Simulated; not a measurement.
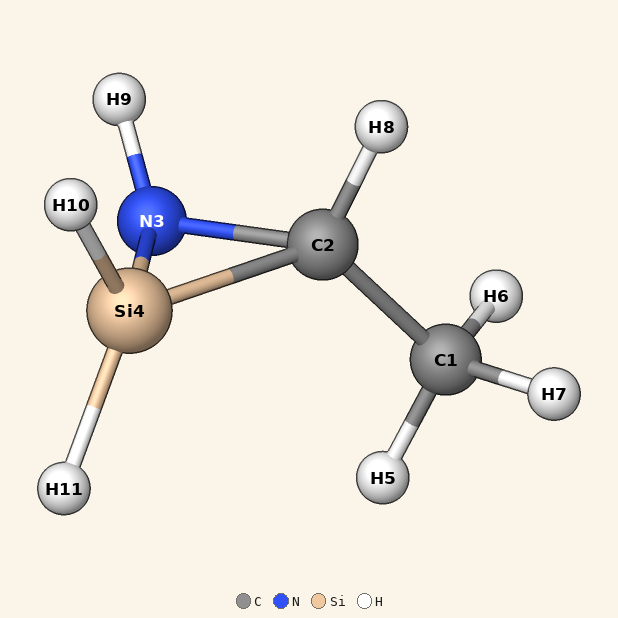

Sticks follow a distance rule. Harmonic vibrations computed with RKS PBE0-D4/def2-TZVP at a stationary point of the same level.

Question: How many imaginary frequencies does it have?

Answer: A minimum: no imaginary frequency, and the lowest mode lies at 215 cm⁻¹.

Question: List the wavenumbers.

Answer: 27 modes: 215, 239, 374, 508, 555, 616, 663, 728, 747, 912, 944, 981, 1027, 1089, 1162, 1208, 1365, 1405, 1474, 1487, 2238, 2260, 3034, 3079, 3103, 3130, 3603 cm⁻¹.

The PBE0-D4/def2-TZVP vibrational analysis behind this (11 atoms in its input) took 3.3 min of wall time on 2 threads of Arm Neoverse V1. The host was shared with other jobs. The program was a development build.
